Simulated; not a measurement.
# COSe2 (SMILES O=C1[Se][Se]1): what the fields show

| atom | x (Å) | y (Å) | z (Å) |
| --- | --- | --- | --- |
| C | -0.8329 | 0.6063 | 0.8426 |
| O | -1.6765 | 0.9243 | 1.5934 |
| Se | 0.9067 | 1.1925 | 0.2106 |
| Se | -0.4205 | -0.7910 | -0.4407 |

Geometry: B3LYP-D3(BJ)/6-311G**.

These are results of isolated molecule in a Gaussian basis; Kohn-Sham density functional theory, functional PBE0, not measurements.

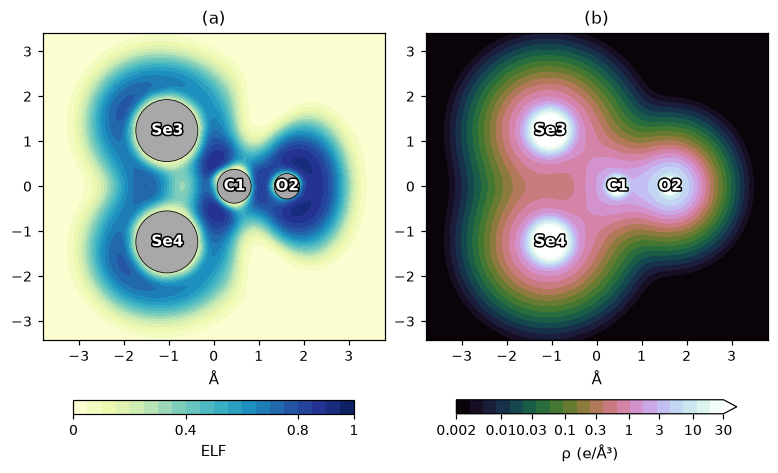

Figure 1. (a) ELF; (b) electron density on the molecular plane. Grey discs cover the atomic cores in the ELF map.

> Interpret the plot.

The plane passes through C, O and Se nuclei.
C–O (1.17 Å): ρ at the midpoint is about 3.7 e/Å³; the ELF peaks at about 0.85 between the atoms: a multiple bond.
C–Se (1.94 Å): ρ at the midpoint is about 0.97 e/Å³; the ELF peaks at about 0.85 between the atoms (a covalent bond).
Se–Se (2.47 Å): ρ at the midpoint is about 0.51 e/Å³; the ELF reaches about 0.55 near the midpoint.
The ELF also peaks beside O2, away from the bonds: lone-pair regions.

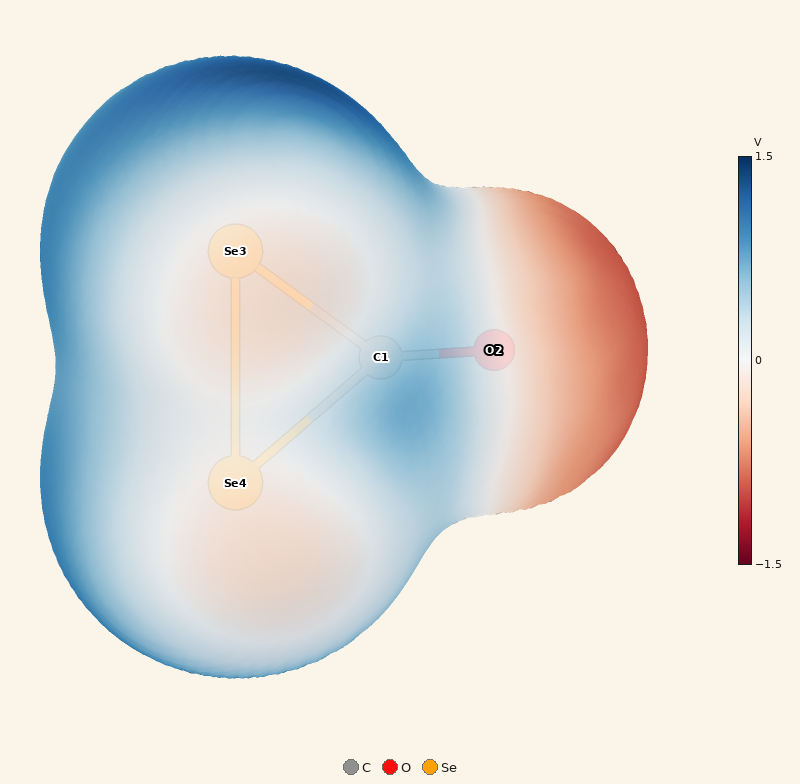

Figure 2. The electrostatic potential painted on the density surface at 0.002 e/bohr³, seen at a tilt; red is negative and blue positive.

> Where is the surface potential most negative and most positive?

The most negative region (about −0.9 V) lies over O2, the most positive (about +1.4 V) over Se3 and Se4.

> What dipole moment does the calculation give?

Its dipole moment is 1.57 D.

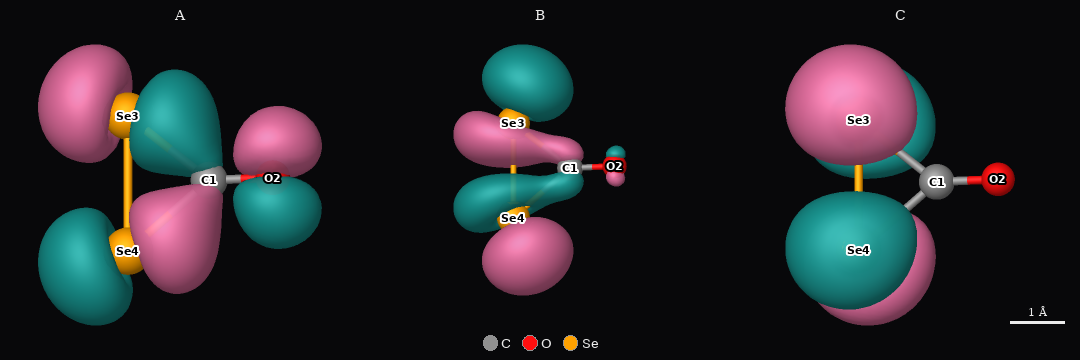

Figure 3. Three frontier orbitals at ±0.1 Å⁻³ᐟ² (teal and pink are the two phases), in no order.

> Order the three orbitals by energy and name them.

A is the HOMO−1 (−7.93 eV). By Hirshfeld shares it lies mainly on O2 (about 30 %), Se3 (about 30 %), Se4 (about 30 %) and C1 (about 10 %); it is symmetric in the molecular plane (an in-plane orbital: σ, lone-pair or in-plane π type). C is the HOMO (−6.85 eV). It lies mainly on Se4 (about 50 %) and Se3 (about 50 %); it changes sign across the molecular plane (π type); π-antibonding (a node) across Se3–Se4. B is the LUMO (−3.44 eV). Its weight (Hirshfeld) is mainly on Se4 (about 45 %) and Se3 (about 45 %); it is symmetric in the molecular plane (an in-plane orbital: σ, lone-pair or in-plane π type).

> What is the HOMO–LUMO gap?

3.41 eV between the orbital energies.

The run behind this (4 atoms in its input) took 8.1 s (wall time) on 2 threads of Arm Neoverse V1. Command: `dft run input.yaml --threads 2 --pin off --max-ram 4350MiB --events-out events.jsonl --progress --plain --runs-dir runs`. The host was shared with other jobs. The program was a development build.
